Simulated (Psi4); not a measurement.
**Interaction calculation of CH$_{6}$FNOSi (part 1 of 2)**

CH$_{6}$FNOSi, SMILES O[SiH2]F.C=N, computed with SAPT0/jun-cc-pVDZ, RHF (Psi4 1.11).

The geometry comes from this level: GFN2-xTB.

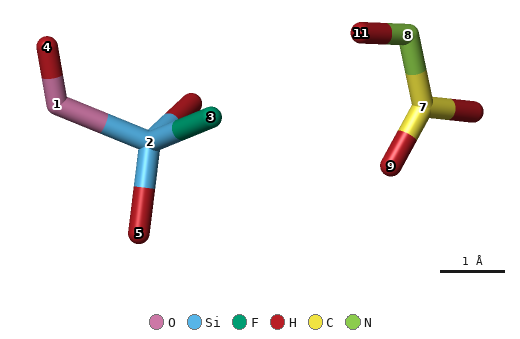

*The structure (stick view, seen at a tilt; atoms are numbered from 1 in the order of the input).*

Bond lengths as drawn: C–H 1.08 to 1.10 Å, C–N 1.25 Å, F–Si 1.61 Å, H–N 1.02 Å, H–O 0.95 Å, H–Si 1.44 to 1.45 Å and O–Si 1.61 Å.

## Input (job.in)
```
memory 1.6 GB

molecule {
  0 1
  O     -2.561680    -1.071590    -1.230000
  Si    -0.995180    -0.736390    -1.069830
  F     -0.542110    -1.196100     0.409550
  H     -3.224430    -0.813690    -0.594650
  H     -0.335830    -1.606400    -2.015850
  H     -0.695000     0.684230    -1.095340
  --
  0 1
  C      2.265360     1.197330     1.094350
  N      1.390140     1.392920     1.963070
  H      2.346500     0.320090     0.442940
  H      3.023800     1.960150     0.959250
  H      0.700530     0.647930     2.055620
  symmetry c1
  no_reorient
  no_com
}

set globals {
  basis jun-cc-pVDZ
  reference rhf
  scf_type df
}

energy('sapt0')
```

Launched with:
```bash
psi4 -i job.in -o job.out -n 1
```

## Output
```
Psi4 1.11 release

   => Loading Basis Set <=

    Name: JUN-CC-PVDZ
    Role: ORBITAL
    Keyword: BASIS

   => Loading Basis Set <=

    Name: JUN-CC-PVDZ
    Role: ORBITAL
    Keyword: BASIS

  //>>>>>>>>>>>>>>>>>>>>>>>>>>>>>>>>>>>//
  //              Dimer HF             //
  //<<<<<<<<<<<<<<<<<<<<<<<<<<<<<<<<<<<//

   => Loading Basis Set <=

    Name: JUN-CC-PVDZ
    Role: ORBITAL
    Keyword: BASIS

         ---------------------------------------------------------
                                   SCF
                              RHF Reference
                        1 Threads,   1525 MiB Core
         ---------------------------------------------------------

  ==> Geometry <==

    Molecular point group: c1
    Full point group: C1

    Geometry (in Angstrom), charge = 0, multiplicity = 1:

       Center              X                  Y                   Z               Mass
    ------------   -----------------  -----------------  -----------------  -----------------
         O           -2.561680000000    -1.071590000000    -1.230000000000    15.994914619570
         SI          -0.995180000000    -0.736390000000    -1.069830000000    27.976926534650
         F           -0.542110000000    -1.196100000000     0.409550000000    18.998403162730
         H           -3.224430000000    -0.813690000000    -0.594650000000     1.007825032230
         H           -0.335830000000    -1.606400000000    -2.015850000000     1.007825032230
         H           -0.695000000000     0.684230000000    -1.095340000000     1.007825032230
         C            2.265360000000     1.197330000000     1.094350000000    12.000000000000
         N            1.390140000000     1.392920000000     1.963070000000    14.003074004430
         H            2.346500000000     0.320090000000     0.442940000000     1.007825032230
         H            3.023800000000     1.960150000000     0.959250000000     1.007825032230
         H            0.700530000000     0.647930000000     2.055620000000     1.007825032230

  Running in c1 symmetry.

  Rotational constants: A =      0.30052  B =      0.03586  C =      0.03480 [cm^-1]
  Rotational constants: A =   9009.49768  B =   1075.15554  C =   1043.41997 [MHz]
  Nuclear repulsion =  219.017902335888920

  Charge       = 0
  Multiplicity = 1
  Electrons    = 50
  Nalpha       = 25
  Nbeta        = 25

  ==> Algorithm <==

  SCF Algorithm Type is DF.
  DIIS enabled.
  MOM disabled.
  Fractional occupation disabled.
  Guess Type is SAD.
  Energy threshold   = 1.00e-08
  Density threshold  = 1.00e-08
  Integral threshold = 1.00e-12

  ==> Primary Basis <==

  Basis Set: JUN-CC-PVDZ
    Blend: JUN-CC-PVDZ
    Number of shells: 60
    Number of basis functions: 124
    Number of Cartesian functions: 129
    Spherical Harmonics?: true
    Max angular momentum: 2

   => Loading Basis Set <=

    Name: (JUN-CC-PVDZ AUX)
    Role: JKFIT
    Keyword: DF_BASIS_SCF

  ==> Integral Setup <==

  DFHelper Memory: AOs need 0.066 GiB; user supplied 1.118 GiB.
  SCF_SUBTYPE=INCORE selected. In-core MEM_DF algorithm will be used.
  Using in-core AOs.

  ==> MemDFJK: Density-Fitted J/K Matrices <==

    J tasked:                   Yes
    K tasked:                   Yes
    wK tasked:                   No
    Memory [MiB]:              1144
    Algorithm:                 Core
    Schwarz Cutoff:           1E-12
    Mask sparsity (%):       6.8158
    Fitting Condition:        1E-10

   => Auxiliary Basis Set <=

  Basis Set: (JUN-CC-PVDZ AUX)
    Blend: JUN-CC-PVDZ-JKFIT
    Number of shells: 201
    Number of basis functions: 575
    Number of Cartesian functions: 654
    Spherical Harmonics?: true
    Max angular momentum: 3

  Minimum eigenvalue in the overlap matrix is 1.5863853738E-03.
  Reciprocal condition number of the overlap matrix is 2.3506986778E-04.
    Using symmetric orthogonalization.

  ==> Pre-Iterations <==

  SCF Guess: Superposition of Atomic Densities via on-the-fly atomic UHF (no occupation information).

   -------------------------
    Irrep   Nso     Nmo
   -------------------------
     A        124     124
   -------------------------
    Total     124     124
   -------------------------

  ==> Iterations <==

                           Total Energy        Delta E     RMS |[F,P]|

   @DF-RHF iter SAD:  -557.62571316555955   -5.57626e+02   0.00000e+00
   @DF-RHF iter   1:  -558.95573897288591   -1.33003e+00   5.12683e-03 DIIS/ADIIS
   @DF-RHF iter   2:  -559.07515858347551   -1.19420e-01   3.20239e-03 DIIS/ADIIS
   @DF-RHF iter   3:  -559.13295163412999   -5.77931e-02   3.42823e-04 DIIS/ADIIS
   @DF-RHF iter   4:  -559.13423046878802   -1.27883e-03   1.08358e-04 DIIS/ADIIS
   @DF-RHF iter   5:  -559.13433692994658   -1.06461e-04   2.59535e-05 DIIS
   @DF-RHF iter   6:  -559.13434880815601   -1.18782e-05   1.46678e-05 DIIS
   @DF-RHF iter   7:  -559.13435174546896   -2.93731e-06   4.53712e-06 DIIS
   @DF-RHF iter   8:  -559.13435224275725   -4.97288e-07   1.54309e-06 DIIS
   @DF-RHF iter   9:  -559.13435229622348   -5.34662e-08   3.02486e-07 DIIS
   @DF-RHF iter  10:  -559.13435229788149   -1.65801e-09   1.48022e-07 DIIS
   @DF-RHF iter  11:  -559.13435229813194   -2.50452e-10   2.99991e-08 DIIS
   @DF-RHF iter  12:  -559.13435229815263   -2.06910e-11   7.15189e-09 DIIS
  Energy and wave function converged.

  ==> Post-Iterations <==

    Orbital Energies [Eh]
    ---------------------

    Doubly Occupied:

       1A    -68.863280     2A    -26.298750     3A    -20.586667
       4A    -15.565998     5A    -11.286915     6A     -6.205687
       7A     -4.313960     8A     -4.312394     9A     -4.310716
      10A     -1.597044    11A     -1.376485    12A     -1.215511
      13A     -0.842752    14A     -0.810284    15A     -0.727213
      16A     -0.689230    17A     -0.676338    18A     -0.674418
      19A     -0.608795    20A     -0.606562    21A     -0.568795
      22A     -0.551847    23A     -0.489183    24A     -0.451736
      25A     -0.418594

    Virtual:

      26A      0.045148    27A      0.054011    28A      0.065685
      29A      0.068984    30A      0.093317    31A      0.097652
      32A      0.103709    33A      0.137869    34A      0.162052
      35A      0.173246    36A      0.180364    37A      0.194987
      38A      0.200915    39A      0.216750    40A      0.233543
      41A      0.242953    42A      0.253094    43A      0.261231
      44A      0.281126    45A      0.286928    46A      0.302895
      47A      0.310305    48A      0.334305    49A      0.338529
      50A      0.350463    51A      0.370920    52A      0.419597
      53A      0.454146    54A      0.488083    55A      0.502027
      56A      0.525501    57A      0.580345    58A      0.610137
      59A      0.617243    60A      0.652377    61A      0.682174
      62A      0.709519    63A      0.793662    64A      0.806507
      65A      0.840030    66A      0.848937    67A      0.898392
      68A      0.926290    69A      1.029482    70A      1.042443
      71A      1.063466    72A      1.109025    73A      1.119805
      74A      1.155518    75A      1.188909    76A      1.203601
      77A      1.226613    78A      1.273075    79A      1.375962
      80A      1.389198    81A      1.427749    82A      1.454507
      83A      1.560891    84A      1.571581    85A      1.602627
      86A      1.613117    87A      1.645240    88A      1.690559
      89A      1.720599    90A      1.739294    91A      1.776922
      92A      1.799357    93A      1.806320    94A      1.856417
      95A      1.918462    96A      1.959980    97A      1.968674
      98A      1.980825    99A      2.052610   100A      2.099364
     101A      2.188836   102A      2.226778   103A      2.310168
     104A      2.365658   105A      2.513635   106A      2.557332
     107A      2.645955   108A      2.665918   109A      2.697107
     110A      2.725348   111A      2.822928   112A      3.057634
     113A      3.089237   114A      3.160272   115A      3.174739
     116A      3.275325   117A      3.467157   118A      3.551260
     119A      3.989216   120A      3.993167   121A      4.031572
     122A      4.063698   123A      4.073939   124A      4.304511

    Final Occupation by Irrep:
              A
    DOCC [    25 ]
    NA   [    25 ]
    NB   [    25 ]

  @DF-RHF Final Energy:  -559.13435229815263

   => Energetics <=

    Nuclear Repulsion Energy =            219.0179023358889197
    One-Electron Energy =               -1208.2062073202189367
    Two-Electron Energy =                 430.0539526861772970
    Total Energy =                       -559.1343522981526348

Computation Completed

Properties will be evaluated at   0.000000,   0.000000,   0.000000 [a0]

Properties computed using the SCF density matrix

 Multipole Moments:

 ------------------------------------------------------------------------------------
     Multipole            Electronic (a.u.)      Nuclear  (a.u.)        Total (a.u.)
 ------------------------------------------------------------------------------------

 L = 1.  Multiply by 2.5417464519 to convert [e a0] to [Debye]
 Dipole X            :         26.6025928          -26.7703138           -0.1677211
 Dipole Y            :         21.6443404          -21.7703064           -0.1259659
 Dipole Z            :          1.2185411           -2.0259943           -0.8074532
 Magnitude           :                                                    0.8342532

 ------------------------------------------------------------------------------------

	total time  =          2 seconds =       0.03 minutes

  //>>>>>>>>>>>>>>>>>>>>>>>>>>>>>>>>>>>//
  //            Monomer A HF           //
  //<<<<<<<<<<<<<<<<<<<<<<<<<<<<<<<<<<<//

  ==> Geometry <==

    Molecular point group: c1
    Full point group: C1

    Geometry (in Angstrom), charge = 0, multiplicity = 1:

       Center              X                  Y                   Z               Mass
    ------------   -----------------  -----------------  -----------------  -----------------
         O           -2.561680000000    -1.071590000000    -1.230000000000    15.994914619570
         SI          -0.995180000000    -0.736390000000    -1.069830000000    27.976926534650
         F           -0.542110000000    -1.196100000000     0.409550000000    18.998403162730
         H           -3.224430000000    -0.813690000000    -0.594650000000     1.007825032230
         H           -0.335830000000    -1.606400000000    -2.015850000000     1.007825032230
         H           -0.695000000000     0.684230000000    -1.095340000000     1.007825032230
      Gh(C)           2.265360000000     1.197330000000     1.094350000000    12.000000000000
      Gh(N)           1.390140000000     1.392920000000     1.963070000000    14.003074004430
      Gh(H)           2.346500000000     0.320090000000     0.442940000000     1.007825032230
      Gh(H)           3.023800000000     1.960150000000     0.959250000000     1.007825032230
      Gh(H)           0.700530000000     0.647930000000     2.055620000000     1.007825032230

  Running in c1 symmetry.

  Rotational constants: A =      0.30052  B =      0.03586  C =      0.03480 [cm^-1]
  Rotational constants: A =   9009.49768  B =   1075.15554  C =   1043.41997 [MHz]
  Nuclear repulsion =  120.170323874105890

  Charge       = 0
  Multiplicity = 1
  Electrons    = 34
  Nalpha       = 17
  Nbeta        = 17

  ==> Iterations <==

                           Total Energy        Delta E     RMS |[F,P]|

   @DF-RHF iter SAD:  -464.26961822445458   -4.64270e+02   0.00000e+00
   @DF-RHF iter   1:  -464.98103893985223   -7.11421e-01   4.19826e-03 DIIS/ADIIS
   @DF-RHF iter   2:  -465.05117550638994   -7.01366e-02   2.67475e-03 DIIS/ADIIS
   @DF-RHF iter   3:  -465.08834230158760   -3.71668e-02   2.15533e-04 DIIS/ADIIS
   @DF-RHF iter   4:  -465.08890088157972   -5.58580e-04   4.08294e-05 DIIS
   @DF-RHF iter   5:  -465.08891798682754   -1.71052e-05   1.61007e-05 DIIS
   @DF-RHF iter   6:  -465.08892025749714   -2.27067e-06   5.04000e-06 DIIS
   @DF-RHF iter   7:  -465.08892059503347   -3.37536e-07   9.15204e-07 DIIS
   @DF-RHF iter   8:  -465.08892061456669   -1.95332e-08   1.77716e-07 DIIS
   @DF-RHF iter   9:  -465.08892061526194   -6.95252e-10   4.06016e-08 DIIS
   @DF-RHF iter  10:  -465.08892061529821   -3.62661e-11   9.77455e-09 DIIS
  Energy and wave function converged.

  ==> Post-Iterations <==

    Final Occupation by Irrep:
              A
    DOCC [    17 ]
    NA   [    17 ]
    NB   [    17 ]

  @DF-RHF Final Energy:  -465.08892061529821

   => Energetics <=

    Nuclear Repulsion Energy =            120.1703238741058897
    One-Electron Energy =                -884.8189536747580632
    Two-Electron Energy =                 299.5597091853539951
    Total Energy =                       -465.0889206152982069

Computation Completed

Properties will be evaluated at   0.000000,   0.000000,   0.000000 [a0]

Properties computed using the SCF density matrix

 Multipole Moments:

 ------------------------------------------------------------------------------------
     Multipole            Electronic (a.u.)      Nuclear  (a.u.)        Total (a.u.)
```

Run time: the Psi4 run behind this (11 atoms in its input) took 9.9 s on one thread of Intel Xeon at 2.6 GHz (Ice Lake). The host was shared with other jobs.
